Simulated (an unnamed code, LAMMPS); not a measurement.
# How settings change the result for liquid Si0.8Ge0.2 at 3000 K (137 atoms), part 3 of 3

One fixed geometry of liquid Si0.8Ge0.2 at 3000 K (137 atoms) is solved on a ladder of settings. A setting counts as converged where the r.m.s. difference of forces stays under 1 % of the r.m.s. force.

unnamed code; Kohn-Sham DFT, PBE, PAW (set soft_2), plane waves.

The cell: 110 Si and 27 Ge. The starting topology of bonds comes from the classical model. The Brillouin zone is sampled at Γ only, in a cell whose shortest periodic width is 14 Å.

So far. Step 9 (Cutoff 500 eV): Forces differ from the reference by 0.062 meV/Å r.m.s., 0.0057 % of their size, well within a tolerance of 1 %; the energy by -0.32 meV/atom.

### 11. The reference in detail

With the settings judged, the reference run is read for its physics.

Neighbours are counted within 2.93 Å (Si-Si), 2.98 Å (Si-Ge), 2.64 Å (Ge-Ge).

Length of the force by element and coordination:

```
element  coordination  atoms  mean length of the force (eV/Å)  spread  least   most
     Ge           all     27                              1.8   0.714  0.568   4.04
     Ge             4     18                             1.80   0.742  0.568   4.04
     Ge             5      6                             1.89   0.473   1.30   2.52
     Ge             6      3                             1.62   0.889  0.593   2.76
     Si           all    110                             1.60    1.02  0.362   5.59
     Si             3     10                             1.95    1.16  0.495   4.22
     Si             4     43                             1.86    1.21  0.362   5.59
     Si             5     39                             1.44   0.736  0.464   3.40
     Si             6     17                             1.16   0.614  0.496   2.93
     Si             7      1                            0.553       0  0.553  0.553
```

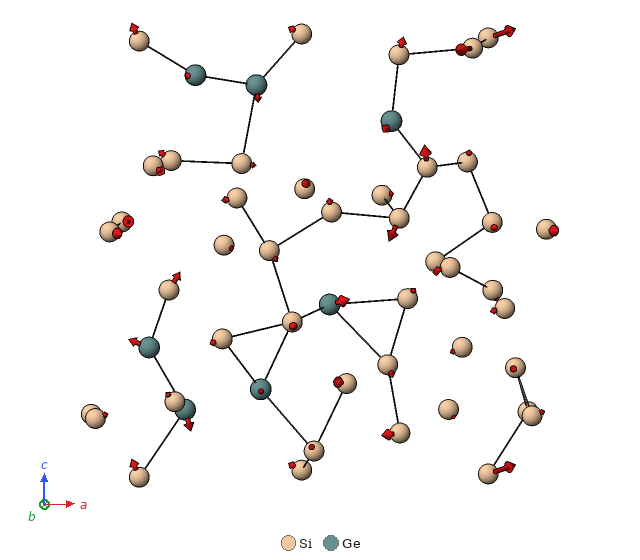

Forces as arrows; the longest in the cell is 5.59 eV/Å. Drawn is a slice 4 Å thick, seen along the normal of the ac plane. Bonds to atoms that aren't drawn are left out.

Löwdin charges by element and coordination (they lack the spilled electrons, 0.055 e an atom on average):

| element | coordination | atoms | mean charge (e) | spread | least | most |
| --- | --- | --- | --- | --- | --- | --- |
| Ge | all | 27 | -0.0012 | 0.0338 | -0.0615 | 0.0783 |
| Ge | 4 | 18 | -0.001 | 0.0341 | -0.0494 | 0.0783 |
| Ge | 5 | 6 | -0.0113 | 0.0364 | -0.0615 | 0.0365 |
| Ge | 6 | 3 | 0.0174 | 0.0102 | 0.0036 | 0.028 |
| Si | all | 110 | 0.0693 | 0.0288 | -0.0094 | 0.151 |
| Si | 3 | 10 | 0.0604 | 0.0199 | 0.036 | 0.104 |
| Si | 4 | 43 | 0.0699 | 0.0294 | 8.0e-4 | 0.151 |
| Si | 5 | 39 | 0.0695 | 0.03 | -0.0094 | 0.136 |
| Si | 6 | 17 | 0.072 | 0.0285 | 0.0305 | 0.138 |
| Si | 7 | 1 | 0.0789 | 0 | 0.0789 | 0.0789 |

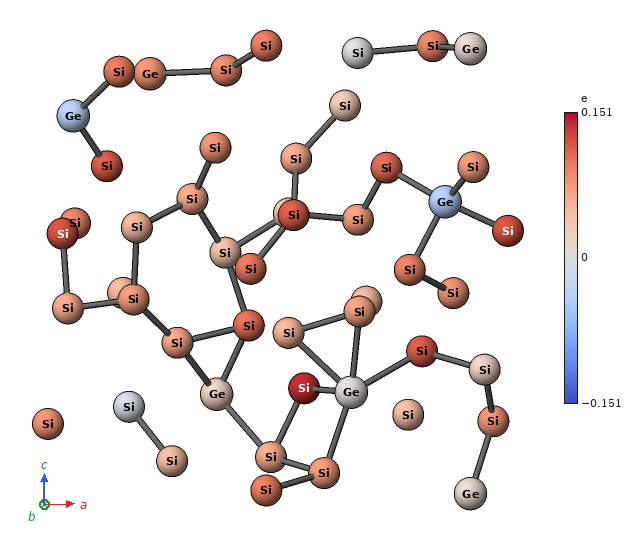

Atoms coloured by Löwdin charge. Drawn is a slice 4 Å thick, seen along the normal of the ac plane. Bonds to atoms that aren't drawn are left out.

States in the cell by windows of 1 eV, zero at the Fermi level; the larger projections on atomic orbitals stand beside the total:

```csv
from (eV),to (eV),total,Si p,Si s,Ge p,Ge s
-18,-13,0.0,0.0,0.0,0.0,0.0
-13,-12,12.8,2.2,6.9,0.6,3.0
-12,-11,26.2,6.5,12.6,1.6,5.4
-11,-10,26.8,7.4,12.8,1.8,4.6
-10,-9,43.4,12.8,20.9,3.3,6.2
-9,-8,35.5,11.6,17.0,2.9,3.7
-8,-7,30.4,10.8,13.6,2.8,3.0
-7,-6,41.5,16.5,17.2,4.2,3.3
-6,-5,37.7,18.3,12.4,4.5,2.2
-5,-4,49.0,31.7,7.6,7.7,1.5
-4,-3,63.3,44.2,6.5,10.6,1.4
-3,-2,65.4,45.5,6.4,11.0,1.4
-2,-1,58.2,39.1,6.6,9.7,1.3
-1,0,59.8,38.2,8.4,8.9,1.9
0,1,64.0,39.1,9.5,9.3,2.0
1,2,70.5,41.7,10.1,9.6,2.3
2,3,72.9,41.8,9.1,9.4,1.8
```

The curve was stored every 0.100 eV, coarse against its broadening of 0.08 eV, so these counts are rough.

Between -25 and -18 eV lie 270 more states.

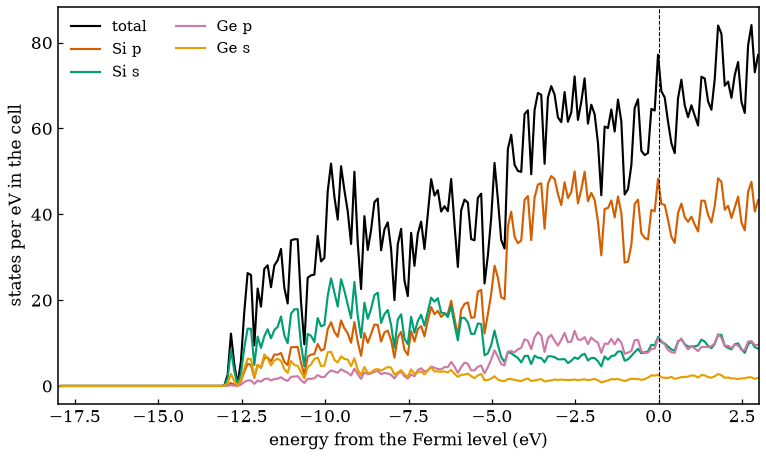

Total and projected density of states, with the broadening of the input.

The levels nearest the highest filled one (over half full), pooled over k-points and spins:

| level less the highest filled one (eV) | occupation |
| --- | --- |
| -0.158 | 2 |
| -0.129 | 2 |
| -0.0531 | 1.94 |
| -0.0331 | 1.80 |
| -0.0256 | 1.72 |
| 0 | 1.27 |
| 0.0153 | 0.935 |
| 0.0515 | 0.268 |
| 0.0782 | 0.063 |
| 0.111 | 0.005 |
| 0.156 | 0 |
| 0.176 | 0 |

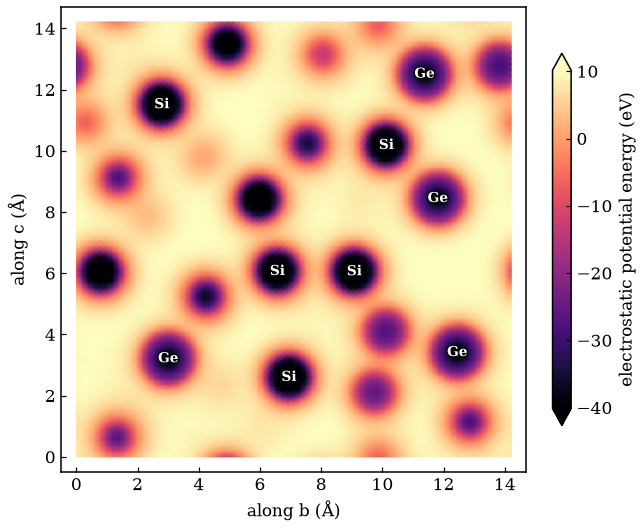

Electrostatic potential energy in the bc plane at fractional x = 0.154, with atoms of Si and Ge within 0.2 Å of it. With pseudopotentials it is smooth inside the atoms' cores, unlike the true potential.

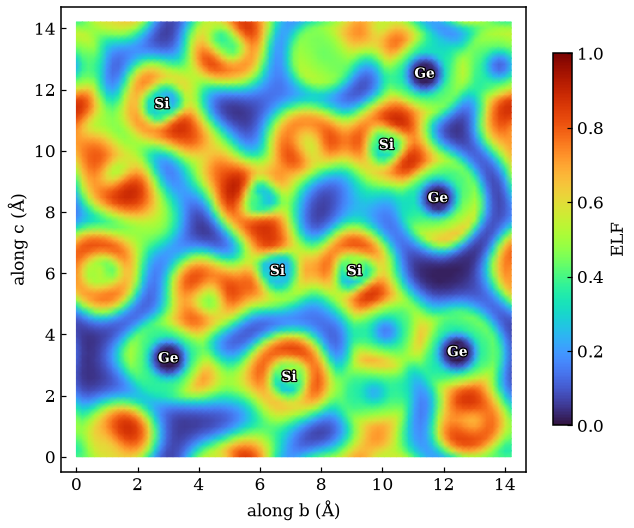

ELF in the bc plane at fractional x = 0.154, with atoms of Si and Ge within 0.2 Å of it. It is the smooth field of the valence electrons, not physical close to the nuclei.

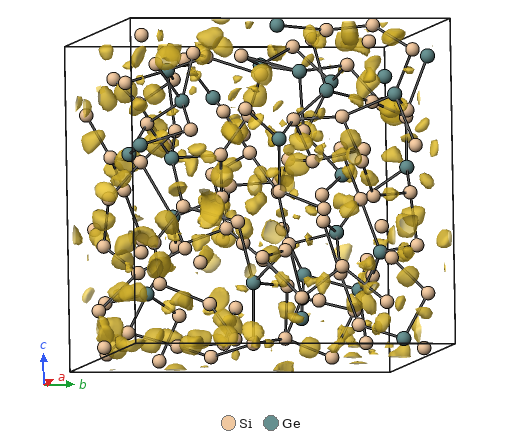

Surface of ELF = 0.85. Bonds to atoms that aren't drawn are left out.

Mean Löwdin charges: Ge -0.00, Si +0.07 e (they miss 0.93 % of the electrons, so they add up to more than the cell's charge). Charges this small depend on the projection, at times even in sign. Within 0.4 eV of the Fermi level the largest share is Si p (66 % of the projected weight).

### 12. Structure statistics

These statistics describe the geometry on which the runs were made.

Density 2.92 g/cm³, 20.93 Å³ an atom.

Pair distribution functions g(r), in bins of 0.2 Å:

```csv
r (Å),total,Si-Si,Si-Ge,Ge-Ge
2.00,0.09,0.13,0.00,0.00
2.20,1.00,0.96,1.06,1.21
2.40,2.07,1.92,2.35,2.18
2.60,2.12,2.33,1.75,1.44
2.80,0.78,0.71,0.99,0.00
3.00,0.48,0.55,0.38,0.33
3.20,0.71,0.70,0.71,0.91
3.40,0.74,0.83,0.64,0.00
3.60,0.96,0.86,1.06,1.67
3.80,1.43,1.41,1.46,1.50
4.00,1.20,1.22,1.13,1.36
4.20,1.13,1.13,1.12,1.24
4.40,1.07,1.07,1.12,0.81
4.60,0.91,0.87,0.96,1.02
4.80,0.91,0.95,0.90,0.54
5.00,0.90,0.91,0.83,1.24
5.20,0.92,0.87,1.06,0.57
5.40,0.90,0.86,1.01,0.53
5.60,1.01,1.00,1.06,0.70
5.80,1.04,1.02,1.06,1.21
6.00,1.12,1.15,0.94,1.99
6.20,1.08,1.02,1.26,0.49
6.40,1.03,1.03,1.03,1.07
6.60,0.97,1.01,0.90,1.07
6.80,0.84,0.84,0.84,1.01
7.00,1.07,1.09,1.05,0.89
```

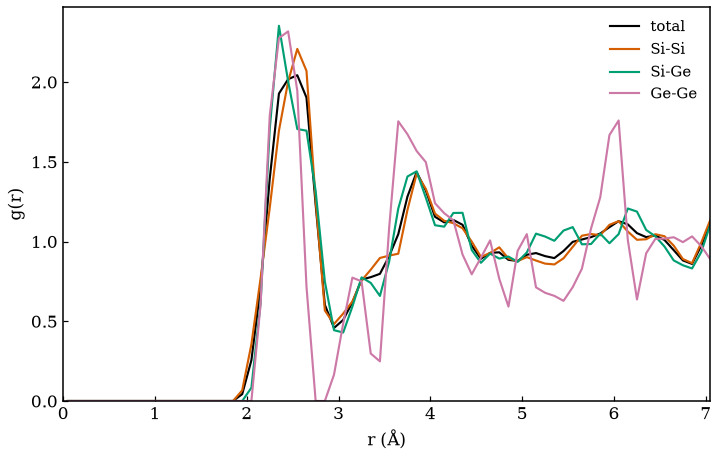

Pair distribution functions, lightly smoothed.

Bonds by pair of elements; cutoffs follow the first minimum of g(r), held within bounds set by covalent radii, and pairs that aren't listed don't count as bonded:

| pair A-B | cutoff (Å) | bonds | mean length (Å) | spread (Å) | shortest (Å) | B about A | A about B |
| --- | --- | --- | --- | --- | --- | --- | --- |
| Si-Si | 2.93 | 202 | 2.52 | 0.186 | 2.04 | 3.67 | 3.67 |
| Si-Ge | 2.98 | 102 | 2.53 | 0.194 | 2.15 | 0.927 | 3.78 |
| Ge-Ge | 2.64 | 9 | 2.43 | 0.105 | 2.30 | 0.667 | 0.667 |

How many atoms have how many bonded neighbours:

```csv
element,mean,3,4,5,6,7
Ge,4.44,0,18,6,3,0
Si,4.6,10,43,39,17,1
```

Bond angles (no mean is given where the spread exceeds 20°):

```
   angle  count  mean (°)  spread (°)
Si-Si-Si    621         -           -
Ge-Si-Si    299         -           -
Si-Ge-Si    153         -           -
Ge-Ge-Si     58         -           -
Ge-Si-Ge     34         -           -
```

Bond length by coordination (bonds to H left out):

```
element  coordination  atoms  mean bond length (Å)
     Ge             4     18                  2.48
     Ge             5      6                  2.53
     Ge             6      3                  2.63
     Si             3     10                  2.43
     Si             4     43                  2.46
     Si             5     39                  2.53
     Si             6     17                  2.60
     Si             7      1                  2.64
```

For some of the pairs, g(r) has its first main peak near 2.5 Å (Si-Si), 2.4 Å (Si-Ge) and 2.4 Å (Ge-Ge). With the cutoffs above, 67 % of Ge atoms have 4 and 39 % of Si atoms have 4 bonded neighbours.

The surroundings of Ge129, picked at random, nearest first, numbered as they follow in the input and with coordinates relative to it.

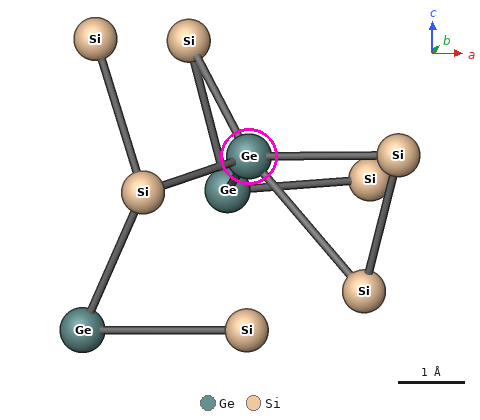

The atoms of the table, within 3.7 Å (arrows a, b, c point along x, y, z); some may hide others; the central atom is ringed.

| atom | x | y | z | distance (Å) | bonds | Löwdin charge (e) | Fx | Fy | Fz (eV/Å) |
| --- | --- | --- | --- | --- | --- | --- | --- | --- | --- |
| Ge129 | 0.00 | 0.00 | 0.00 | 0.00 | 5 | -0.01 | 1.81 | -1.63 | 0.63 |
| Ge121 | -0.62 | 2.06 | -0.80 | 2.30 | 5 | 0.04 | -1.55 | 1.24 | -1.45 |
| Si17 | -1.34 | -1.84 | -0.40 | 2.32 | 6 | 0.10 | 0.01 | -1.22 | -0.33 |
| Si28 | -1.18 | 1.34 | 1.56 | 2.37 | 5 | 0.06 | -1.61 | 0.09 | 0.92 |
| Si95 | 2.46 | -1.09 | 0.27 | 2.71 | 6 | 0.05 | 0.47 | 0.31 | 0.59 |
| Si103 | 1.88 | -0.25 | -1.95 | 2.72 | 6 | 0.03 | 0.38 | 0.42 | -0.93 |
| Si48 | 0.39 | -2.30 | -2.38 | 3.33 | 6 | 0.14 | -1.12 | 1.91 | 0.05 |
| Si65 | -2.11 | -2.13 | 1.95 | 3.58 | 5 | 0.04 | 0.46 | -0.27 | -0.65 |
| Si54 | 1.40 | 3.28 | -0.68 | 3.63 | 4 | 0.05 | 1.40 | 1.02 | 0.62 |
| Ge136 | -2.32 | -1.09 | -2.66 | 3.69 | 6 | 0.02 | -0.03 | -0.59 | -0.06 |

The column of bonds counts only the pairs Si-Si within 2.93 Å, Si-Ge within 2.98 Å, Ge-Ge within 2.64 Å; other neighbours, such as metal atoms beside each other in a compound, aren't counted, and periodic images can show an atom twice.

### 13. Results

```
free energy per atom        : -1356.2969 eV/atom
pressure                    : 1.536 GPa
r.m.s. force component      : 1.099 eV/Å
wall time of the 7 DFT runs : 9.4 min
```

In words: Tightening the reference moves its forces by 0.0057 % with a cutoff of 500 eV, within the tolerance. No finished run tests a denser k-mesh on its own, so convergence there is open, and in a cell without a clear gap sampling can be the largest error. Of the other numerical variants, support functions medium (0.039 %) and support functions low (0.045 %) stay within 1 % of the reference; cutoff 250 eV (2.0 %) lies over 1 %. Dispersion D3(BJ)+ATM (10 %) is in doubt, since the dispersion model switches parameters near this geometry. The change to functional RPBE moves the forces by 31 meV/Å r.m.s. (2.8 %). Left aside here: dispersion D3(BJ)+ATM (110 meV/Å). At 137 atoms the fastest of the runs at a preset level, support functions low, takes roughly 3.7 times the time of plane waves (whose run also made extra analyses, so the like-for-like ratio is larger), in 12 SCF cycles against 11. Differences between support functions and plane waves include what basis error the plane-wave run still has.

7 levels are partly filled, by over 2 % (at Γ alone): no clear gap opens at this level. With the cutoffs above, 67 % of Ge atoms have 4 and 39 % of Si atoms have 4 bonded neighbours.

Caveats: The force components of 1.1 eV/Å r.m.s. come partly from thermal motion and partly from the difference between the classical potential and DFT. The pressure of 1.5 GPa is that of one thermal frame, in which the classical model's bond lengths enter as well as the volume, without the kinetic term.

Wall times in the study that this comes from, which may hold more runs than are used here (Si110Ge27, 137 atoms), on shared hosts:

| program | run | level | k-mesh | cutoff | hardware | wall time |
| --- | --- | --- | --- | --- | --- | --- |
| unnamed code | SCF and DOS | PBE | 1×1×1 | 420 eV | 4 threads of Intel Xeon Platinum 8488C (Sapphire Rapids) | 44 s |
| unnamed code | SCF and DOS | PBE, low-accuracy support functions | 1×1×1 | 420 eV | 4 threads of Intel Xeon Platinum 8488C (Sapphire Rapids) | 2.8 min |
| unnamed code | SCF and DOS | PBE, medium-accuracy support functions | 1×1×1 | 420 eV | 4 threads of Intel Xeon Platinum 8488C (Sapphire Rapids) | 3.2 min |
| unnamed code | SCF and DOS | PBE+D3(BJ) | 1×1×1 | 420 eV | 4 threads of Intel Xeon Platinum 8488C (Sapphire Rapids) | 43 s |
| unnamed code | SCF and DOS | RPBE | 1×1×1 | 420 eV | 4 threads of Intel Xeon Platinum 8488C (Sapphire Rapids) | 42 s |
| unnamed code | SCF and DOS (altered settings) | PBE | 1×1×1 | 250 eV | 4 threads of Intel Xeon Platinum 8488C (Sapphire Rapids) | 23 s |
| unnamed code | SCF and DOS | PBE | 1×1×1 | 500 eV | 4 threads of Intel Xeon Platinum 8488C (Sapphire Rapids) | 54 s |

[Logs are printed without paths, hosts, clocks, repeated set-up lines and the standing remarks that a program may print on its own settings, such as how far it seeks lower states.]

[Hosts, paths, dates, database ids (printed as entryN), source tags and the programs' standing remarks are cut or masked in the printed files.]
